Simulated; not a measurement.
# Al(100) / 1 layer LiF / Fe(100): current against voltage

How does Al(100) / 1 layer LiF / Fe(100) conduct as the bias rises, and where does the voltage fall?

Calculated with an electronic-structure code; plane-wave DFT, PBE+D3(BJ), PAW files, collinear spin; relaxation of a short slab with its lowest layers held; PAW set soft_1, in the first sound run; inputs show where later runs differ.

### Step 1. Starting point

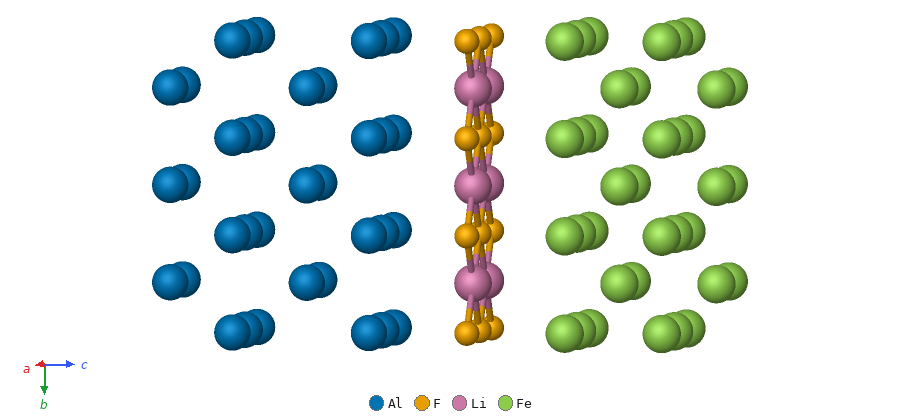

The starting structure, seen from the side, with the c axis across the page (aluminium blue, fluorine orange, lithium pink, iron green). 2×3×1 cells are drawn. Some periodic images of atoms are drawn too.

The cell holds 10 atoms: 4 Al, 1 F, 1 Li and 4 Fe. Cell: a = 2.862 Å, b = 2.862 Å, c = 31.184 Å, α = 90.0°, β = 90.0°, γ = 90.0°. It derives from LiF and Al and Fe. Vacuum lies along c.

### Step 2. Relaxing the junction's middle

The distances at the junction aren't known in advance. A short slab of four layers a side finds them cheaply; its lowest layers are held. D3(BJ) dispersion is added in case the barrier binds weakly; it also acts between the metal's atoms, where it tends to overbind.

input.yaml

```yaml
crystal:
  lattice:
    - [2.862347037, 0.0, 0.0]
    - [0.0, 2.862347037, 0.0]
    - [0.0, 0.0, 31.1841910168]
  atoms:
    - { symbol: Al, position: [0.5, 0.5, 0.1924051837] }
    - { symbol: Al, position: [0.0, 0.0, 0.2573093846] }
    - { symbol: Al, position: [0.5, 0.5, 0.3222135856] }
    - { symbol: Al, position: [0.0, 0.0, 0.3871177865] }
    - { symbol: F, position: [0.0, 0.0, 0.4801136253] }
    - { symbol: Li, position: [0.5, 0.5, 0.4801136253] }
    - { symbol: Fe, position: [0.0, 0.0, 0.573109464], spin: 3.0 }
    - { symbol: Fe, position: [0.5, 0.5, 0.6192037175], spin: 3.0 }
    - { symbol: Fe, position: [0.0, 0.0, 0.665297971], spin: 3.0 }
    - { symbol: Fe, position: [0.5, 0.5, 0.7113922245], spin: 3.0 }
magnetization:
  spin_polarized: true
kpoints:
  mp_grid: { grid: [9, 9, 1] }
hamiltonian:
  xc: pbe
  dispersion: d3bj
  pseudopotentials: { kind: paw, paw: { folder: soft_1 } }
scf:
  occupations: { method: fermi_dirac, width: 0.1 }
relax:
  f_tol: 0.03
  max_steps: 80
  constraints: [{ sites: [0, 1] }]
output:
  write_potential: true
  write_density: true
  volumetric_format: npy
```

The run is started by

```
$ dft run input.yaml --threads 4 --pin off --max-ram 15360MiB --backend cpu --events-out ev --progress --plain --runs-dir out
```

Numbers of over 12 decimals in the logs are rounded to 6 here.

Output:

```text
Engine: dft, aarch64-unknown-linux-gnu
Pseudopotentials: kind: paw
Pseudopotential: Al, paw, valence charge 3, recommended cutoff 420 eV (normal), soft_1/Al.paw
Pseudopotential: F, paw, valence charge 7, recommended cutoff 420 eV (normal), soft_1/F.paw
Pseudopotential: Li, paw, valence charge 3, recommended cutoff 420 eV (normal), soft_1/Li.paw
Pseudopotential: Fe, paw, valence charge 16, recommended cutoff 420 eV (normal), soft_1/Fe.paw
Functional definition: PBE
  parameter kappa = 0.804
  parameter beta = 0.066725
  exchange = pbe_x(kappa = kappa, mu = beta*pi^2/3)
  correlation = pbe_c(beta = beta)
Crystal: 10 atoms, lattice volume = 255.493 Å³
Basis set: ecut = 420 eV, 5021 PW (Γ), exchange–correlation on 40×40×432 points (8 copies of the dense FFT grid, shifted against one another)
Bands: 59, of which v1, the nominal top of the filled ones, is band 43 counted from 1 (42 counted from 0)
Symmetry: 8 space group operations
Space group: P4mm (ITA 99), of the structure as read, at distance tolerance 6.3e-5 Å
Magnetic group: BNS 99.163 (UNI 823), of the structure as read, at distance tolerance 6.3e-5 Å
k-points: 15 of 81
Non-local potential: Al, projectors of the file, l = 0: 2, l = 1: 2, l = 2: 1
Non-local potential: F, projectors of the file, l = 0: 2, l = 1: 2, l = 2: 1
Non-local potential: Li, projectors of the file, l = 0: 3, l = 1: 2, l = 2: 1
Non-local potential: Fe, projectors of the file, l = 0: 3, l = 1: 2, l = 2: 3, l = 3: 1
PAW form: soft (Blöchl's): semilocal exchange-correlation on the pseudo side does not see the compensation charge
PAW one-centre angular grid: Al, 110 points (default); XC on 64 Gauss nodes
PAW one-centre angular grid: F, 110 points (default); XC on 64 Gauss nodes
PAW one-centre angular grid: Li, 110 points (default); XC on 96 Gauss nodes
PAW one-centre angular grid: Fe, 590 points (default); XC on 64 Gauss nodes
Initial density: superposition of atomic densities (neutral atoms: chi_scale 0, normalization atom)
Starting moments: Σ|m| = 12 μB on 4 of 10 sites
Initial wavefunctions: pseudopotential atomic-orbital guess
Functional: x = pbe(κ = 0.804, μ = 0.219515), c = pbe(β = 0.066725)
SCF iter   1: F=—  HF=-21086.473444 eV  |F-HF|=—  |Δ(HF+E_count)|=         —  Δρ=2.92e-2 (↑2.11e-2 ↓2.92e-2)  dr2=2.54e1  dr2_m=4.36e-1  M=11.452 μB ∫|m|=11.565 μB  β_m=0.30  ethr=3.10e-3  ⟨swp⟩=11.1  Hψ=8936  notcnv=0  defer=7
Mixer restart at iter 1: flushing history
preconditioner: auto → LDOS  [metal: Δε(μ)=0.010 eV  Ē_g=6.317 eV  σ=0.100 eV  W_gap=0.03  n_scr=42 (ndim 8)  ℏωp=16.4 eV  f_vac=0.361  D(μ)=7.61/eV (n_scr^D=50)]
spin=Collinear: LDOS preconditioning applied to the charge; magnetization (m = ρ↑ − ρ↓) channel mixes plain (no charge-response kernel on spin).
SCF iter   2: F=—  HF=-21085.126399 eV  |F-HF|=—  |Δ(HF+E_count)|=    1.35e0  Δρ=1.70e-2 (↑1.24e-2 ↓1.70e-2)  dr2=4.32e0  dr2_m=2.76e-1  M=11.483 μB ∫|m|=11.675 μB  β_m=0.41  ethr=3.10e-3  ⟨swp⟩=3.0  Hψ=3305  notcnv=0  defer=56
SCF iter   3: F=—  HF=-21086.240217 eV  |F-HF|=—  |Δ(HF+E_count)|=    1.11e0  Δρ=9.70e-3 (↑5.15e-3 ↓9.70e-3)  dr2=2.90e0  dr2_m=7.36e-2  M=11.411 μB ∫|m|=11.711 μB  β_m=0.47  ethr=3.10e-3  ⟨swp⟩=3.0  Hψ=3214  notcnv=0  defer=49
SCF iter   4: F=—  HF=-21086.478085 eV  |F-HF|=—  |Δ(HF+E_count)|=   2.38e-1  Δρ=4.87e-3 (↑4.45e-3 ↓4.87e-3)  dr2=1.94e0  dr2_m=2.71e-2  M=11.331 μB ∫|m|=11.695 μB  β_m=0.54  ethr=3.10e-3  ⟨swp⟩=2.0  Hψ=2289  notcnv=0  defer=50
SCF iter   5: F=—  HF=-21086.683033 eV  |F-HF|=—  |Δ(HF+E_count)|=   2.05e-1  Δρ=2.13e-3 (↑1.65e-3 ↓2.13e-3)  dr2=5.33e-2  dr2_m=5.11e-3  M=11.117 μB ∫|m|=11.577 μB  β_m=0.53  ethr=2.25e-3  ⟨swp⟩=2.1  Hψ=2184  notcnv=0  defer=50
SCF iter   6: F=—  HF=-21086.695394 eV  |F-HF|=—  |Δ(HF+E_count)|=         —  Δρ=2.38e-3 (↑1.94e-3 ↓2.38e-3)  dr2=8.56e-2  dr2_m=1.04e-2  M=11.012 μB ∫|m|=11.487 μB  β_m=0.53  ethr=6.19e-5  ⟨swp⟩=2.1  Hψ=2782  notcnv=0  defer=50
SCF iter   7: F=—  HF=-21086.693884 eV  |F-HF|=—  |Δ(HF+E_count)|=   1.51e-3  Δρ=1.18e-3 (↑1.06e-3 ↓1.18e-3)  dr2=6.78e-3  dr2_m=2.79e-3  M=11.029 μB ∫|m|=11.501 μB  β_m=0.77  ethr=6.19e-5  ⟨swp⟩=1.3  Hψ=1813  notcnv=0  defer=51
SCF iter   8: F=—  HF=-21086.694173 eV  |F-HF|=—  |Δ(HF+E_count)|=   2.89e-4  Δρ=3.58e-4 (↑3.41e-4 ↓3.58e-4)  dr2=1.12e-3  dr2_m=7.32e-5  M=11.026 μB ∫|m|=11.499 μB  β_m=0.64  ethr=7.88e-6  ⟨swp⟩=2.0  Hψ=2452  notcnv=0  defer=50
SCF iter   9: F=—  HF=-21086.694059 eV  |F-HF|=—  |Δ(HF+E_count)|=   1.14e-4  Δρ=8.60e-5 (↑8.60e-5 ↓8.46e-5)  dr2=2.46e-4  dr2_m=8.12e-6  M=11.030 μB ∫|m|=11.503 μB  β_m=0.75  ethr=1.31e-6  ⟨swp⟩=2.0  Hψ=2316  notcnv=0  defer=50
SCF iter  10: F=—  HF=-21086.694076 eV  |F-HF|=—  |Δ(HF+E_count)|=   1.68e-5  Δρ=5.74e-5 (↑5.74e-5 ↓4.58e-5)  dr2=1.87e-5  dr2_m=1.88e-6  M=11.030 μB ∫|m|=11.501 μB  β_m=0.68  ethr=2.86e-7  ⟨swp⟩=2.0  Hψ=2160  notcnv=0  defer=50
SCF iter  11: F=-21086.694056 eV  HF=-21086.694076 eV  |F-HF|=2.02e-5  |Δ(HF+E_count)|=   1.20e-8  Δρ=5.36e-5 (↑2.94e-5 ↓5.36e-5)  dr2=2.11e-5  dr2_m=9.19e-7  M=11.029 μB ∫|m|=11.501 μB  ethr=2.18e-8  ⟨swp⟩=9.1  Hψ=13762  notcnv=0
WARN: dispersion: an atom stands within reach of a switch of its C6 between two reference coordination numbers of its element: through that C6 alone, e_disp changes by 0.025 eV or more while the distances to its neighbours run over a stretch of 0.05 Å that contains this geometry (sites counted from 0 in the run's list of atoms or, in a supercell that it derives, in that cell's: here a list of 10) — site 6 (Fe): coordination number 5.768 (about 5.22 to 6.32 with every neighbour 0.05 Å farther or nearer), switch near 5.393 between the references 9.138 (weight 1.00) and 1.648 (weight 0.00), e_disp changing by some 0.20 eV; [rest of the remark cut]
SCF 1 converged in 11 iterations: F = -21086.694056 eV  dr2 = 2.11e-5
  greatest PAW one-centre occupation: 1.001 electrons in one spin orbital (limit 2), on the Fe atom at site 6 (counted from 0), in its partial waves of l = 1
relax step   1: F+E_penalty+E_count = -21086.69405564 eV  Δ(F+E_penalty+E_count) = +0.000e0 eV  max|allowed force component| = 3.032e0 eV/Å  Δτ_max = 0.0000 Å  (11 SCF iters, dr2 threshold 2.25e-5 eV, accepted)
Initial density: handed on by an earlier stage of this run
Starting moments: Σ|m| = 12 μB on 4 of 10 sites; this step starts from the density that it was given
Initial wavefunctions: those handed on with the density
iter 1 solved again at ethr=1.98e-3 eV; its pass at ethr=3.10e-3 eV (dr2=1.70e0 eV) is discarded
[...]
relax step  13: F+E_penalty+E_count = -21087.04205962 eV  Δ(F+E_penalty+E_count) = -3.921e-4 eV  max|allowed force component| = 5.712e-2 eV/Å  Δτ_max = 0.0164 Å  (8 SCF iters, accepted)
relax step  14: F+E_penalty+E_count = -21087.04220124 eV  Δ(F+E_penalty+E_count) = -1.416e-4 eV  max|allowed force component| = 1.254e-1 eV/Å  Δτ_max = 0.0077 Å  (9 SCF iters, accepted)
relax step  15: F+E_penalty+E_count = -21087.04227970 eV  Δ(F+E_penalty+E_count) = -7.846e-5 eV  max|allowed force component| = 5.066e-2 eV/Å  Δτ_max = 0.0011 Å  (4 SCF iters, dr2 threshold 7.78e-6 eV, accepted)
SCF iter   1: F=—  HF=-21087.042319 eV  |F-HF|=—  |Δ(HF+E_count)|=         —  Δρ=6.56e-5 (↑6.13e-5 ↓6.56e-5)  dr2=6.93e-5  dr2_m=6.24e-6  M=10.881 μB ∫|m|=11.389 μB  β_m=0.65  ethr=1.49e-6  ⟨swp⟩=2.0  Hψ=3002  notcnv=0  defer=70
preconditioner: auto → LDOS  [metal: Δε(μ)=0.014 eV  Ē_g=5.827 eV  σ=0.100 eV  W_gap=0.04  n_scr=18 (ndim 8)  ℏωp=16.4 eV  f_vac=0.386  D(μ)=7.71/eV (n_scr^D=50)]
spin=Collinear: LDOS preconditioning applied to the charge; magnetization (m = ρ↑ − ρ↓) channel mixes plain (no charge-response kernel on spin).
SCF iter   2: F=—  HF=-21087.042316 eV  |F-HF|=—  |Δ(HF+E_count)|=   2.51e-6  Δρ=3.13e-5 (↑1.99e-5 ↓3.13e-5)  dr2=1.03e-5  dr2_m=6.23e-7  M=10.882 μB ∫|m|=11.390 μB  β_m=0.48  ethr=8.06e-8  ⟨swp⟩=1.9  Hψ=2384  notcnv=0  defer=70
SCF iter   3: F=—  HF=-21087.042318 eV  |F-HF|=—  |Δ(HF+E_count)|=   1.19e-6  Δρ=2.66e-5 (↑2.66e-5 ↓1.67e-5)  dr2=1.84e-6  dr2_m=7.96e-7  M=10.881 μB ∫|m|=11.389 μB  β_m=0.48  ethr=1.20e-8  ⟨swp⟩=2.0  Hψ=2427  notcnv=0  defer=70
SCF iter   4: F=—  HF=-21087.042318 eV  |F-HF|=—  |Δ(HF+E_count)|=   2.56e-9  Δρ=1.15e-5 (↑8.60e-6 ↓1.15e-5)  dr2=1.64e-6  dr2_m=1.92e-7  M=10.881 μB ∫|m|=11.389 μB  β_m=0.64  ethr=2.14e-9  ⟨swp⟩=2.0  Hψ=2538  notcnv=0  defer=70
SCF iter   5: F=—  HF=-21087.042318 eV  |F-HF|=—  |Δ(HF+E_count)|=   3.41e-7  Δρ=6.39e-6 (↑5.07e-6 ↓6.39e-6)  dr2=1.75e-7  dr2_m=4.99e-8  M=10.881 μB ∫|m|=11.389 μB  β_m=0.59  ethr=1.91e-9  ⟨swp⟩=1.6  Hψ=1918  notcnv=0  defer=70
SCF iter   6: F=—  HF=-21087.042318 eV  |F-HF|=—  |Δ(HF+E_count)|=   7.11e-8  Δρ=2.64e-6 (↑2.64e-6 ↓2.40e-6)  dr2=1.95e-8  dr2_m=1.28e-8  M=10.881 μB ∫|m|=11.389 μB  β_m=0.79  ethr=2.03e-10  ⟨swp⟩=2.0  Hψ=2550  notcnv=0  defer=70
SCF iter   7: F=—  HF=-21087.042318 eV  |F-HF|=—  |Δ(HF+E_count)|=   9.83e-9  Δρ=3.64e-6 (↑1.66e-6 ↓3.64e-6)  dr2=1.15e-7  dr2_m=3.89e-9  M=10.881 μB ∫|m|=11.389 μB  β_m=0.70  ethr=2.26e-11  ⟨swp⟩=3.0  Hψ=3578  notcnv=0  defer=70
SCF iter   8: F=-21087.042318 eV  HF=-21087.042318 eV  |F-HF|=3.36e-8  |Δ(HF+E_count)|=   1.59e-9  Δρ=1.27e-6 (↑5.83e-7 ↓1.27e-6)  dr2=3.44e-8  dr2_m=5.44e-10  M=10.881 μB ∫|m|=11.389 μB  ethr=2.26e-11  ⟨swp⟩=6.8  Hψ=10360  notcnv=0
WARN: dispersion: an atom stands within reach of a switch of its C6 between two reference coordination numbers of its element: through that C6 alone, e_disp changes by 0.025 eV or more while the distances to its neighbours run over a stretch of 0.05 Å that contains this geometry (sites counted from 0 in the run's list of atoms or, in a supercell that it derives, in that cell's: here a list of 10) — site 9 (Fe): coordination number 5.328 (about 4.83 to 5.82 with every neighbour 0.05 Å farther or nearer), switch near 5.393 between the references 1.648 (weight 0.98) and 9.138 (weight 0.02), e_disp changing by some 0.15 eV. [rest of the remark cut]
SCF 16 converged in 8 iterations: F = -21087.042318 eV  dr2 = 3.44e-8
relax step  16: F+E_penalty+E_count = -21087.04231803 eV  Δ(F+E_penalty+E_count) = -3.833e-5 eV  max|allowed force component| = 1.863e-2 eV/Å  Δτ_max = 0.0020 Å  (8 SCF iters, accepted)
NSCF: frozen V_eff on 15 k-points
the band table was solved once a step of the walk had ended and its energy, with any forces and stress, was formed, with the checks that follow a solve (9078 applications of the Hamiltonian). They found nothing against the state; the energy, forces and stress were not computed again (output.eigenvalues in the input reference)
WARN: The output density's exchange-correlation potential varies sharply where the density is thin. Do not read a vacuum level from v_tot or v_xc, or from such a field of the output density. On a cell that repeats whose density bears no net charge and no dipole along the vacuum's axis use v_es (v_loc + v_h of the components); under efield.dipole_correction with no amplitude use v_es + v_field, which holds any externa [...]
SCF converged after 8 iterations
Magnetization: 10.8810 μB (48.4405 up, 37.5595 down)
Absolute magnetization: 11.3894 μB (∫|ρ↑−ρ↓|, with the PAW one-centre terms)
Spin contamination: 0.3400 ħ² per cell (⟨S²⟩ above its minimum at these occupations)
Per-site moments (μB) at R_I (Å): [(-0.000332999, 1.180718), (-0.00027259, 1.180718), (-0.000272347, 1.180718), (-0.000605256, 1.180718), (0.026204, 0.841428), (-0.00189525, 0.841428), (2.780772, 0.879512), (2.452000, 1.003697), (2.504764, 1.028671), (2.973194, 1.028671)]
Free energy (F): -21087.042318 eV
Harris-Foulkes:  -21087.042318 eV  (|F-HF|=3.36e-8)
Internal energy: -21086.795826 eV  (E = F + TS)
E sigma→0 (E₀):  -21086.919072 eV
Entropy (-TS):   -0.246492 eV (-24.649 meV/atom)
Fermi energy:    3.874183 eV
--- Per-component energies (eV) ---
  E_band       = -1935.807578
  E_kinetic    = 1611.708976
  E_local      = -175718.952304  (includes V_loc(G=0)·N_el)
  E_nonlocal   = 1276.899395
  E_hartree    = 86547.057906
  E_xc         = -671.185116
  E_vxc        = -784.466068  (∫ρ·V_xc dr)
  E_paw        = -7640.672383  (= ΣΔE_a)
  E_vpaw       = -1415.167706  (= ΣTr[D̂ρ^β])
  E_aug_tail   = -0.003157  (compensation charges beyond the density's cutoff)
  E_ewald      = 73510.844907
  E_disp       = -2.494050  (pairwise vdW)
  E_smearing   = -0.246492  (= −TS)
  E_closure    = 0.000000  (closes the sum)
  Σ components = -21087.042318   (vs F -21087.042318, Δ=0.00e0)
--- Forces (eV/Å), atoms counted from 1 ---
  atom   1  Al    -0.00000000     0.00000000    -0.09563920
  atom   2  Al     0.00000000    -0.00000000     0.09510809
  atom   3  Al    -0.00000000    -0.00000000    -0.00057064
  atom   4  Al     0.00000000     0.00000000     0.00055039
  atom   5  F     -0.00000000    -0.00000000    -0.00566372
  atom   6  Li     0.00000000     0.00000000     0.00227319
  atom   7  Fe     0.00000000    -0.00000000     0.00815901
  atom   8  Fe    -0.00000000     0.00000000    -0.01862527
  atom   9  Fe     0.00000000    -0.00000000     0.00268137
  atom  10  Fe     0.00000000     0.00000000     0.01181600
  max |Σ_I F_I| component: 8.92e-5 eV/Å
--- Band table (eV; the first three rows and the last of 30) ---
  k-point 0 ↑: bands = [... 39 lower, 1.9006, 2.0851, 2.0851, 2.2580, 2.7450, 2.8215, 3.2073, 3.2073, ... 12 higher]
  k-point 1 ↑: bands = [... 39 lower, 1.9608, 2.1702, 2.3255, 2.3462, 2.6075, 2.7807, 3.0440, 3.3465, ... 12 higher]
  k-point 2 ↑: bands = [... 39 lower, 2.2509, 2.4057, 2.4706, 2.5117, 2.5468, 2.6530, 2.8242, 3.3934, ... 12 higher]
  k-point 14 ↓: bands = [... 39 lower, 4.7603, 4.8791, 4.9468, 5.1599, 5.2641, 5.3898, 5.5109, 5.7168, ... 12 higher]
--- Relaxed structure (16 steps of the walk, 14 accepted, 0 SCFs on fresh bases) ---
  F+E_penalty+E_count = -21087.04231803 eV   max|allowed force component| = 1.863e-2 eV/Å
  atoms:
    - { symbol: Al, position: [0.5, 0.5, 0.192405] }
    - { symbol: Al, position: [0.0, 0.0, 0.257309] }
    - { symbol: Al, position: [0.5, 0.5, 0.324089] }
    - { symbol: Al, position: [5.0649923743932805e-18, 0, 0.389511] }
    - { symbol: F, position: [1.7300688003551358e-17, 0, 0.488287] }
    - { symbol: Li, position: [0.5, 0.5, 0.480151] }
    - { symbol: Fe, position: [-3.4819019736293964e-17, 0, 0.556660] }
    - { symbol: Fe, position: [0.5, 0.5, 0.599968] }
    - { symbol: Fe, position: [-3.887193303884229e-17, 0, 0.646934] }
    - { symbol: Fe, position: [0.5, 0.5, 0.693650] }
```

Run time: 3.4 min. Hardware: 4 threads of Arm Neoverse V1, shared host; peak memory 0.9 GiB.

The steps of the relaxation:

| step | energy less that of the first step (eV) | largest force component (eV/Å) |
| --- | --- | --- |
| 1 | 0.0000 | 3.0322 |
| 2 | 0.0458 | 1.2891 |
| 3 | -0.0772 | 0.9440 |
| 4 | -0.1464 | 0.8508 |
| 5 | -0.2369 | 0.7702 |
| 6 | -0.3204 | 0.5512 |
| 7 | -0.2985 | 5.6545 |
| 8 | -0.3283 | 0.5892 |
| 9 | -0.3419 | 0.3623 |
| 10 | -0.3454 | 0.1006 |
| 11 | -0.3466 | 0.3299 |
| 12 | -0.3476 | 0.0812 |
| 13 | -0.3480 | 0.0571 |
| 14 | -0.3481 | 0.1254 |
| 15 | -0.3482 | 0.0507 |
| 16 | -0.3483 | 0.0186 |

Relaxation steps 2, 7 were tried and not accepted.

Forces are held to the 8 operations that the run works with; a distortion that breaks them can't arise in this run.

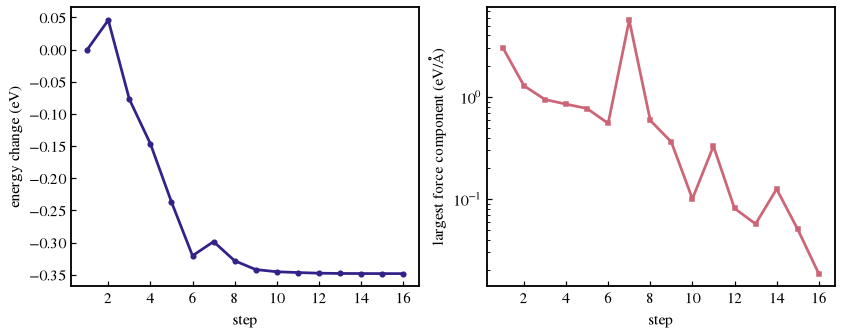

Energy and largest force along the relaxation.

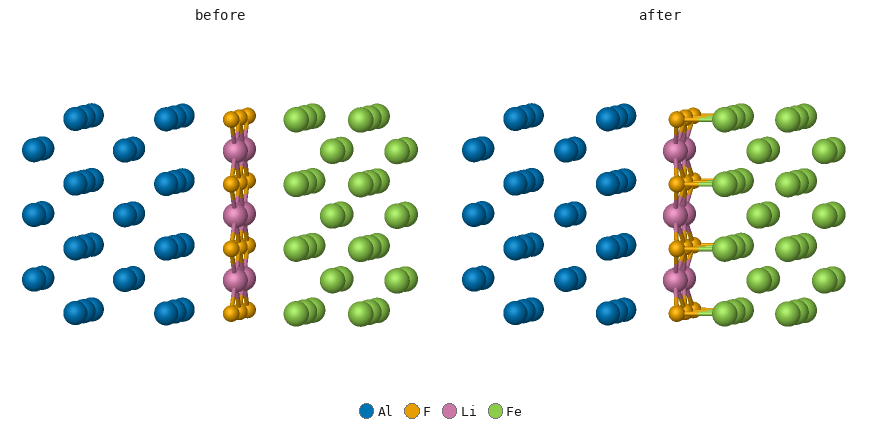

Before and after, at one scale.

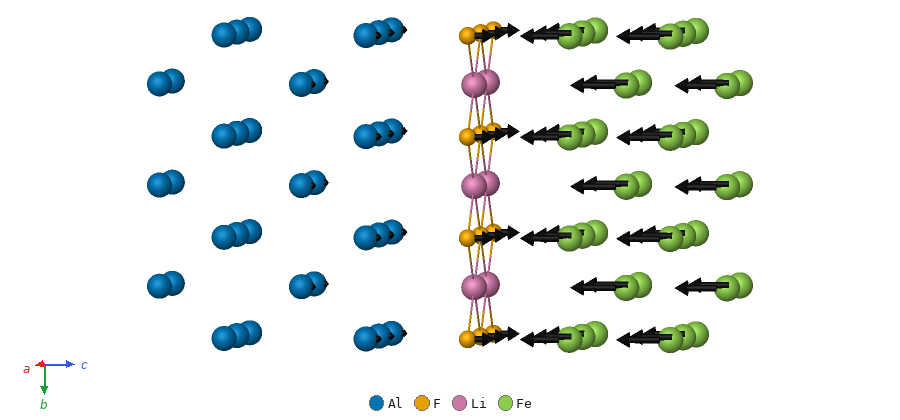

Displacements in the relaxation, exaggerated; the longest in the cell stands for 0.60 Å. 2×3×1 cells are drawn. Some periodic images of atoms are drawn too.

The atoms that moved most (Å):

| atom | dx | dy | dz | length |
| --- | --- | --- | --- | --- |
| Fe8 | 0.000 | 0.000 | -0.600 | 0.600 |
| Fe9 | 0.000 | 0.000 | -0.573 | 0.573 |
| Fe10 | 0.000 | 0.000 | -0.553 | 0.553 |
| Fe7 | 0.000 | 0.000 | -0.513 | 0.513 |
| F5 | 0.000 | 0.000 | 0.255 | 0.255 |
| Al4 | 0.000 | 0.000 | 0.075 | 0.075 |
| Al3 | 0.000 | 0.000 | 0.058 | 0.058 |

Numbers from this step:

| Property | Result |
| --- | --- |
| free energy | -21087.0423 eV |
| energy at zero smearing | -21086.9191 eV |
| Fermi energy | 3.874 eV |
| magnetization | 10.88 μB |
| absolute magnetization | 11.39 μB |

One spacing between layers goes from 2.90 Å at the start to 2.13 Å. The largest force component on a free atom ends at 0.019 eV/Å, under the tolerance of 0.03, after 16 steps.

[end of part 1 of 3]

[Logs are printed without paths, hosts, clocks, repeated set-up lines and the standing remarks that a program may print on its own settings, such as how far it seeks lower states.]

[Hosts, paths, dates, database ids (printed as entryN), source tags and the programs' standing remarks are cut or masked in the printed files.]
